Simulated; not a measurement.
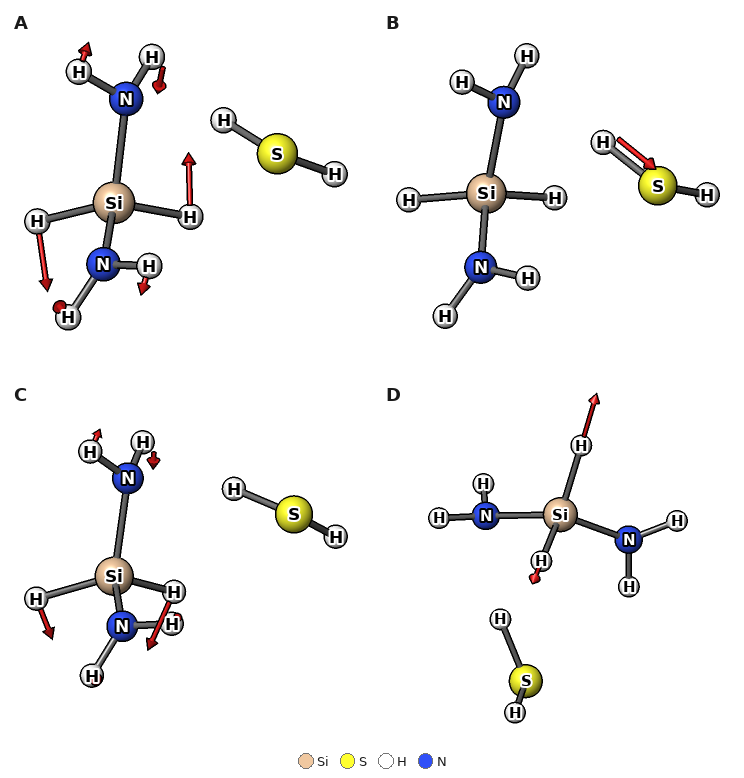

4 normal modes of one molecule or complex, as arrows. Harmonic vibrations computed with RKS PBE0-D4/def2-TZVP at a stationary point of the same level.

### Match the panels to the wavenumbers 696 cm⁻¹, 979 cm⁻¹, 2191 cm⁻¹, 2546 cm⁻¹.

A: 696 cm⁻¹, H–Si–N bending
B: 2546 cm⁻¹, S–H stretching
C: 979 cm⁻¹, angle bending
D: 2191 cm⁻¹, in-phase stretching of 2 Si–H bonds

The PBE0-D4/def2-TZVP vibrational analysis behind this (12 atoms in its input) took 4.1 min of wall time on 4 threads of Arm Neoverse N1. The host was shared, so the time is rough. The program was a development build.
